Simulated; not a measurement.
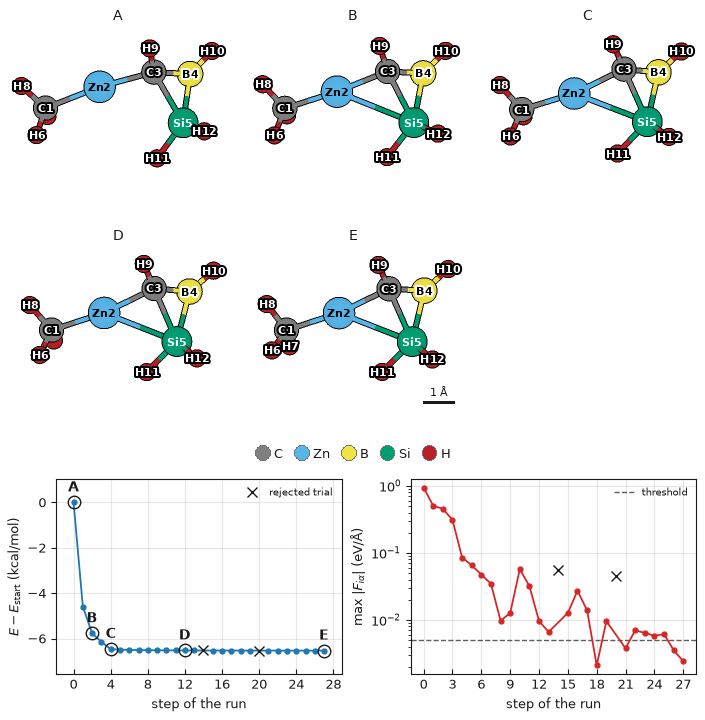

Frames of a relaxation of C2H7BSiZn, marked on the history of the run. Style: ball-and-stick. Shown at a tilt.

The start comes from GFN2-xTB.

All numbers below come from RKS PBE0-D4/def2-TZVP.

The input:
```yaml
crystal:
  periodic: [false, false, false]
  atoms:
    - {symbol: C, position_ang: [-2.510320, 1.167020, 0.187670]}
    - {symbol: Zn, position_ang: [-0.560440, 0.630750, 0.432160]}
    - {symbol: C, position_ang: [1.300210, -0.117040, 0.618560]}
    - {symbol: B, position_ang: [2.258780, 0.117910, -0.526990]}
    - {symbol: Si, position_ang: [1.373110, -1.571510, -0.657340]}
    - {symbol: H, position_ang: [-3.151410, 0.290540, 0.167090]}
    - {symbol: H, position_ang: [-2.652350, 1.698110, -0.749150]}
    - {symbol: H, position_ang: [-2.864320, 1.812980, 0.985240]}
    - {symbol: H, position_ang: [1.602750, -0.069400, 1.664050]}
    - {symbol: H, position_ang: [3.209780, 0.764210, -0.717580]}
    - {symbol: H, position_ang: [0.046540, -1.892770, -1.233580]}
    - {symbol: H, position_ang: [1.947680, -2.830800, -0.170120]}
basis:
  gaussian: {orbitals: def2-TZVP}
hamiltonian: {xc: pbe0, dispersion: d4}
relax: {f_tol: 0.005, max_steps: 150}
```

Run as
```bash
dft run in.yaml --threads 4 --pin off --events-out ev --progress --plain --max-ram 10444MiB
```

Describe the path.

The largest move after the best rigid fit is that of H11, 0.51 Å. By element the largest moves are H 0.51 Å, Zn 0.26 Å, C 0.23 Å, Si 0.22 Å, B 0.13 Å. Some distances before and after: Zn2–Si5 3.127 → 2.689 Å, C1–Zn2 2.037 → 1.936 Å, C3–B4 1.512 → 1.470 Å, Zn2–C3 2.014 → 1.976 Å. Among the angles between lasting bonds that change: Zn2–C3–Si5 104.6° → 87.6°, Si5–C3–H9 130.9° → 142.9°, B4–C3–H9 123.0° → 131.0°. The energy falls by 6.53 kcal/mol in 25 accepted moves (27 points after the start). Largest force component: 0.94 eV/Å at the start, 0.0024 eV/Å at the end. The line search rejected the trial steps at points 14, 20 of the run, counted from 0. The forces were under the threshold at step 18 (counted from 0), but the run went on from there. Cost: 96 s on 4 threads of Intel Xeon Platinum 8488C, on a shared host. From step 0 to 2: H8 moves most (0.23 Å), energy −5.77 kcal/mol. From step 2 to 4: H11 moves most (0.21 Å), energy −0.69 kcal/mol. From step 4 to 12: H7 moves most (0.15 Å), energy −0.07 kcal/mol. From step 12 to 27: H atoms move most (0.21 Å), energy −0.01 kcal/mol.

| step | E − E(0), kcal/mol | largest force component, eV/Å | note |
| --- | --- | --- | --- |
| 0 | 0.00 | 0.9392 |  |
| 1 | -4.59 | 0.5038 |  |
| 2 | -5.77 | 0.4535 |  |
| 3 | -6.15 | 0.3110 |  |
| 4 | -6.46 | 0.0852 |  |
| 5 | -6.49 | 0.0653 |  |
| 6 | -6.50 | 0.0475 |  |
| 7 | -6.51 | 0.0346 |  |
| 8 | -6.51 | 0.0098 |  |
| 9 | -6.52 | 0.0127 |  |
| 10 | -6.52 | 0.0571 |  |
| 11 | -6.52 | 0.0320 |  |
| 12 | -6.52 | 0.0096 |  |
| 13 | -6.53 | 0.0066 |  |
| 14 | -6.52 | 0.0549 | rejected |
| 15 | -6.53 | 0.0127 |  |
| 16 | -6.53 | 0.0273 |  |
| 17 | -6.53 | 0.0139 |  |
| 18 | -6.53 | 0.0021 |  |
| 19 | -6.53 | 0.0096 |  |
| 20 | -6.53 | 0.0459 | rejected |
| 21 | -6.53 | 0.0038 |  |
| 22 | -6.53 | 0.0070 |  |
| 23 | -6.53 | 0.0064 |  |
| 24 | -6.53 | 0.0058 |  |
| 25 | -6.53 | 0.0061 |  |
| 26 | -6.53 | 0.0035 |  |
| 27 | -6.53 | 0.0024 |  |
